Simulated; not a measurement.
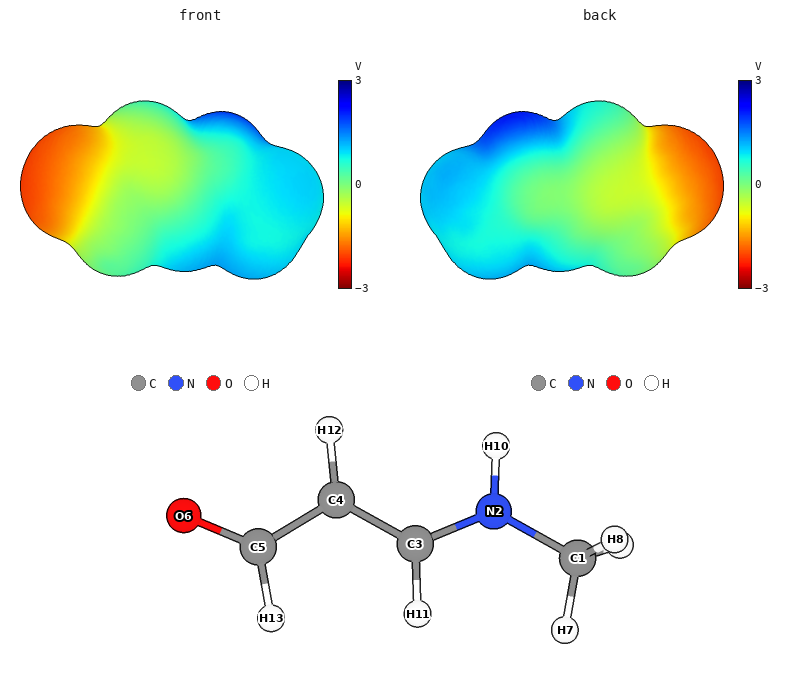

The picture shows: C₄H₇NO. The molecular electrostatic potential painted on the density surface at 0.001 e/bohr³, seen from the front and from behind; the colour scale runs from red (negative) to blue (positive). The bare structure is drawn below in the same view.

Geometry: PBE0-D4/def2-TZVP.

Theory: RKS PBE0-D4/def2-TZVPP.

| atom | x (Å) | y (Å) | z (Å) |
| --- | --- | --- | --- |
| C | 0.6048 | -2.1761 | 0.1056 |
| N | 0.8308 | -0.7565 | 0.1658 |
| C | -0.1159 | 0.1609 | -0.0933 |
| C | -0.0385 | 1.4962 | 0.1062 |
| C | -1.1485 | 2.3289 | -0.2721 |
| O | -1.2096 | 3.5330 | -0.1473 |
| H | -0.2023 | -2.3817 | -0.5986 |
| H | 0.3280 | -2.6005 | 1.0776 |
| H | 1.4996 | -2.6879 | -0.2537 |
| H | 1.6695 | -0.4399 | 0.6234 |
| H | -1.0266 | -0.2465 | -0.5293 |
| H | 0.8358 | 1.9681 | 0.5433 |
| H | -2.0066 | 1.7673 | -0.7127 |

Question: Which sites attract a positive test charge, and which a negative one?

Answer: A positive charge is drawn to the negative regions and a negative charge to the positive ones. The most negative region (about −2.0 V) lies over O6, the most positive (about +2.1 V) over H10. O6 is a likely acceptor of a hydrogen bond.

The PBE0-D4/def2-TZVPP single point behind this (13 atoms in its input) took 3.5 s of wall time on 4 threads of Arm Neoverse V1. Command: `dft run in.yaml --threads 4 --pin off --events-out ev --progress --plain --max-ram 10444MiB`. The host was shared, and the program was a development build.
